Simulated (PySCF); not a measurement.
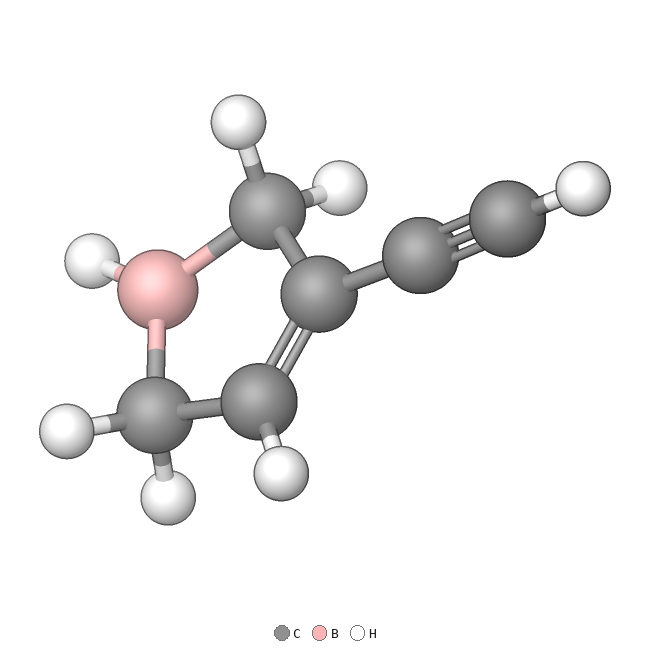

The computed structure is the end point of a GFN2-xTB optimisation. No frequency run is at hand to confirm it as a minimum. Level of theory: B3LYP/def2-SVPD, gas phase (PySCF 2.14.0). Excitations: vertical, linear response.

Computed properties:

The species is C6H7B (`C#CC1=CCBC1`).
- dipole moment: 0.77 D
- HOMO energy (Kohn–Sham orbital): −6.47 eV
- LUMO energy (Kohn–Sham orbital): −1.40 eV
- HOMO–LUMO gap: 5.07 eV
- mean static polarisability: 83.1 bohr³
- lowest vertical singlet excitation: 4.21 eV
- its oscillator strength: 0.001
- brightest of the 8 lowest singlets: 5.52 eV
- its oscillator strength: 0.30

The geometry is semi-empirical. Around B such bond lengths and angles can be off by a tenth of an ångström or more and by several degrees, and values that hang on the shape move with them.

The TDDFT B3LYP/def2-SVPD run behind this (14 atoms in its input) took 53 s of wall time on one thread of Arm Neoverse N1, with a peak memory of 0.78 GiB. The host was shared with other jobs.
